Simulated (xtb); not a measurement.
# C2H7OSi2 (SMILES [CH2][SiH2]C(=O)[SiH3]) at GFN-FF

Aim: the energy change on altering one bond length of C2H7OSi2 at GFN-FF, from 2 runs. 

Program for the calculation: xtb 6.7.1.

6 further runs of the same task are left out: 6 set aside as unsound or not needed.

### 1 The molecule

The species is C2H7OSi2 (12 atoms), meant as a doublet with charge 0. As SMILES, `[CH2][SiH2]C(=O)[SiH3]`. The shape is that of a GFN2-xTB optimisation. This is one conformer, not always the lowest.

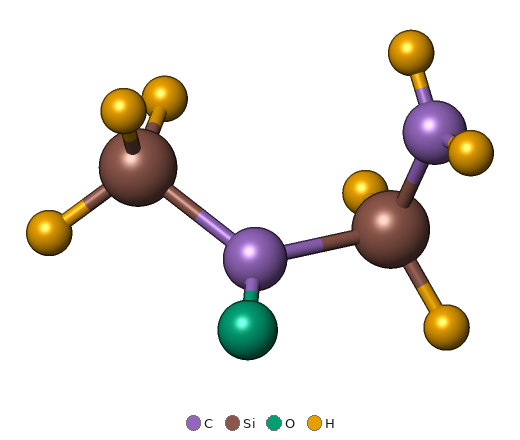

The structure, seen from a chosen angle (carbon purple, silicon brown, oxygen teal, hydrogen amber).

### 2 Energy and forces at GFN-FF

xtb.inp

```
$chrg 0
$spin 1
$end
```

coord

```
$coord angs
    -1.5993500    -0.1190600     1.3180400  C
    -0.0759300    -1.0648300     1.0718100  Si
     0.2759600    -0.5651100    -0.8030900  C
    -0.1203300    -1.2865300    -1.6835600  O
     1.0617100     1.1485300    -1.2600800  Si
    -1.5909500     0.9323100     1.5514700  H
    -2.5596600    -0.4973100     1.0114200  H
     1.1081200    -0.5936900     1.7954900  H
    -0.1900100    -2.5196500     1.0870600  H
     1.6022800     1.7095300    -0.0254000  H
     2.0988400     0.8842300    -2.2523400  H
    -0.0106900     1.9715700    -1.8108100  H
$end
```

Started as:

```bash
$ xtb coord --grad --gfnff --input xtb.inp --parallel 1 > run.log
```

The log of the run:

```text
* xtb version 6.7.1
[...]
         ::                     SUMMARY                     ::
         :::::::::::::::::::::::::::::::::::::::::::::::::::::
         :: total energy              -1.487233716964 Eh    ::
         :: gradient norm              0.072301298903 Eh/a0 ::
         ::.................................................::
         :: bond energy               -1.511839285071 Eh    ::
         :: angle energy               0.035075657596 Eh    ::
         :: torsion energy             0.001233538566 Eh    ::
         :: repulsion energy           0.067046777969 Eh    ::
         :: electrostat energy        -0.071846735222 Eh    ::
         :: dispersion energy         -0.006510630843 Eh    ::
         :: HB energy                 -0.000000170173 Eh    ::
         :: XB energy                  0.000000000000 Eh    ::
         :: bonded atm energy         -0.000392869786 Eh    ::
         :: external energy            0.000000000000 Eh    ::
         :: add. restraining           0.000000000000 Eh    ::
         :: total charge               0.000000000000 e     ::
[...]
molecular dipole:
                 x           y           z       tot (Debye)
 q only:        0.251       0.972       1.186       3.950
           -------------------------------------------------
          | TOTAL ENERGY               -1.487233716964 Eh   |
          | GRADIENT NORM               0.072301298903 Eh/α |
           -------------------------------------------------
########################################################################
[WARNING] Runtime exception occurred
-1- gfnff_setup: Could not read topology file.
########################################################################
[...]
```

Standard error:

```text
normal termination of xtb
```

It took 0.021 s on 1 thread of Intel Xeon 6975P-C (Granite Rapids), shared host.

### 3 The distorted shape

coord

```
$coord
     -2.797654489833      0.184023419742      2.989922784657  c
      0.081192082945     -1.603222857145      2.524615520990  si
      0.746167808939     -0.658888918147     -1.018431990071  c
     -0.227390744576     -2.431189351115     -3.181467314375  o
      2.231020111364      2.579421358057     -1.882017931763  si
     -2.781780790386      2.170824775390      3.431041553928  h
     -4.612377384572     -0.530765486898      2.410494960324  h
      2.318722300808     -0.712897290789      3.892172522859  h
     -0.134387873353     -4.352434217773      2.553433844391  h
      3.252549362553      3.639557713972      0.451189119790  h
      4.190911766997      2.079966743318     -3.757117576185  h
      0.204477815315      4.134741547669     -2.922746800379  h
$end
```

Started as:

```bash
$ xtb coord --chrg 0 -u 1 --gff --grad -P 1 > run.log 2> xtb.err
```

The log of the run:

```text
* xtb version 6.7.1
[...]
         ::                     SUMMARY                     ::
         :::::::::::::::::::::::::::::::::::::::::::::::::::::
         :: total energy              -1.388266612178 Eh    ::
         :: gradient norm              0.265055334196 Eh/a0 ::
         ::.................................................::
         :: bond energy               -1.393422828323 Eh    ::
         :: angle energy               0.035072454843 Eh    ::
         :: torsion energy             0.000563527426 Eh    ::
         :: repulsion energy           0.043696186538 Eh    ::
         :: electrostat energy        -0.067499887315 Eh    ::
         :: dispersion energy         -0.006421079812 Eh    ::
         :: HB energy                 -0.000000172230 Eh    ::
         :: XB energy                  0.000000000000 Eh    ::
         :: bonded atm energy         -0.000254813303 Eh    ::
         :: external energy            0.000000000000 Eh    ::
         :: add. restraining           0.000000000000 Eh    ::
         :: total charge               0.000000000000 e     ::
[...]
molecular dipole:
                 x           y           z       tot (Debye)
 q only:        0.305       1.126       1.377       4.588
           -------------------------------------------------
          | TOTAL ENERGY               -1.388266612178 Eh   |
          | GRADIENT NORM               0.265055334196 Eh/α |
           -------------------------------------------------
########################################################################
[WARNING] Runtime exception occurred
-1- gfnff_setup: Could not read topology file.
########################################################################
[...]
```

Standard error:

```text
normal termination of xtb
```

Run time: 0.021 s. Hardware: 1 thread of Intel Xeon 6975P-C (Granite Rapids), shared host.

### 4 Results

At GFN-FF:

```
                                                         quantity          value
                      first shape: steric energy (arbitrary zero)    -1.48723 Eh
                 first shape: dipole moment (from atomic charges)         3.95 D
                                   first shape: dispersion energy  -17.09 kJ/mol
                            first shape: largest force on an atom     2.545 eV/Å
                  distorted shape: steric energy (arbitrary zero)    -1.38827 Eh
             distorted shape: dipole moment (from atomic charges)         4.59 D
                               distorted shape: dispersion energy  -16.86 kJ/mol
                        distorted shape: largest force on an atom    10.097 eV/Å
energy change with the C3–O4 bond stretched from 1.205 to 1.567 Å       2.693 eV
```

In words: With the C3–O4 bond stretched from 1.205 to 1.567 Å the energy rises by 2.69 eV (260 kJ/mol). The first shape isn't relaxed at this level, so the change isn't measured from a minimum. The largest force (first shape) is 2.54 eV/Å: the shape isn't a stationary point for this species at this level.
